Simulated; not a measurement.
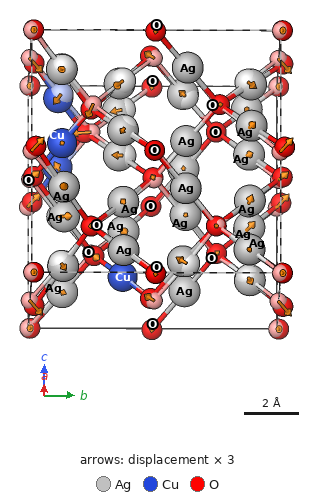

A relaxation of crystalline Ag28Cu4O16 (a generated structure). The starting structure is drawn faded, the final one solid; orange arrows show the displacements, 3 times their true length.

The picture is a ball-and-stick view of the cell of the calculation, seen from a free direction.

Level of theory: DFT, PBEsol, PAW, plane waves. Settings: plane-wave cutoff 420 eV; k-point mesh 1 × 1 × 1; mesh shifted by (0.25, 0.25, 0.25); no spin polarisation; cell relaxed at fixed shape; force threshold 0.03 eV/Å; at most 80 steps.

**What did the optimiser do to the structure, and how much energy did it gain?**

The atom that moves furthest relative to the cell is an O atom (0.31 Å along [−3 2 −2]). Largest moves by element: O 0.31 Å, Ag 0.25 Å, Cu 0.20 Å. The volume changes by −0.1 %, with a = b = c 9.298 → 9.295 Å (0.0 %). Some distances before and after: Cu–O 2.046 → 1.798 Å, Cu–O 2.018 → 1.794 Å, Cu–O 2.028 → 1.805 Å, Cu–O 1.999 → 1.797 Å. Among the angles between lasting bonds that change: Ag–O–Cu 108.3° → 118.2°, Ag–O–Cu 108.0° → 117.4°, Ag–O–Ag 111.2° → 119.7°. The space group stays P1 (No. 1). The energy falls by 2.716 eV per cell of the calculation in 5 geometry steps. Largest force component: 2.4 eV/Å at the start, 0.0055 eV/Å at the end. The pressure goes from 0.65 to −0.02 GPa.

The run behind this (48 atoms in its input) needed 28 s of wall time on one NVIDIA H100 GPU, with 2 threads of AMD EPYC 7R13. Command: `dft run in.yaml --threads 2 --pin off --max-ram 30400MiB --runs-dir r --events-out ev --progress --plain --backend cuda --devices 0, --max-vram 18GiB`. The host was shared, and the program was a development build.
